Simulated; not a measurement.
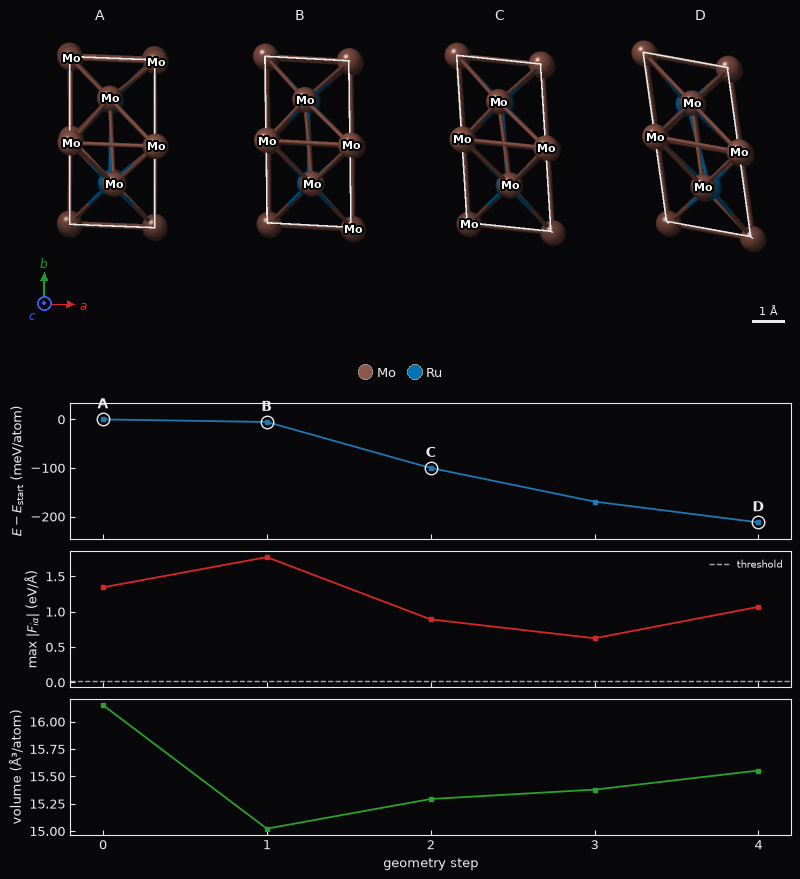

Frames of a relaxation of solid Mo5Ru (a generated structure, set up in P1) (coarse preliminary run), marked on the history of the run. A ball-and-stick model of the cell of the calculation, seen along the c axis.

All numbers below come from an electronic-structure code, DFT PBE, scalar-relativistic, plane waves, PAW. Settings: plane-wave cutoff 420 eV; k-point mesh 8 × 4 × 2; occupations gaussian; smearing width 0.2 eV; no spin polarisation; cell and atoms relaxed; force threshold 0.025 eV/Å; at most 60 steps.

> What happens along the run?

The run was cut off at its time limit before the relaxation converged, so the last structure is only a point on the way. A Ru atom moves most relative to the cell: 0.24 Å roughly along +a. By element the largest moves are Ru 0.24 Å, Mo 0.23 Å. The drawn cell changes as follows: a 2.723 → 2.735 Å (+0.4 %), b 5.364 → 5.457 Å (+1.7 %), c 13.285 → 13.164 Å (−0.9 %), α 91.0° → 90.1°, β 89.1° → 90.0°, γ 92.3° → 108.2°; the volume changes by −3.7 %. Among the contacts that change: Ru–Ru 3.776 → 2.948 Å, Mo–Ru 2.709 → 3.171 Å, Mo–Ru 2.726 → 3.185 Å, Mo–Ru 2.814 → 3.170 Å. New bonds form: Ru–Ru (3.78 → 2.95 Å). The space group stays P1 (No. 1). The energy falls by 212 meV per atom in 4 geometry steps. The largest force component goes from 1.3 to 1.1 eV/Å. The pressure goes from −4.14 to −0.60 GPa. From step 0 to 1: a Mo atom moves most (0.15 Å), volume −7.0 %, energy −5.3 meV per atom. From step 1 to 2: a Mo atom moves most (0.09 Å), volume +1.8 %, energy −94.6 meV per atom. From step 2 to 4: a Ru atom moves most (0.16 Å), volume +1.7 %, energy −112 meV per atom.

The PBE cell relaxation behind this (12 atoms in its input) was stopped at its time limit after 9.4 min of wall time on one thread of AMD EPYC (Zen 3), with a peak memory of 0.79 GiB. Launch command: `dft run input.yaml --threads 1 --pin off --max-ram 2560MiB --backend cpu --events-out ev --progress --plain --runs-dir out`. The host was shared, and the program was a development build.
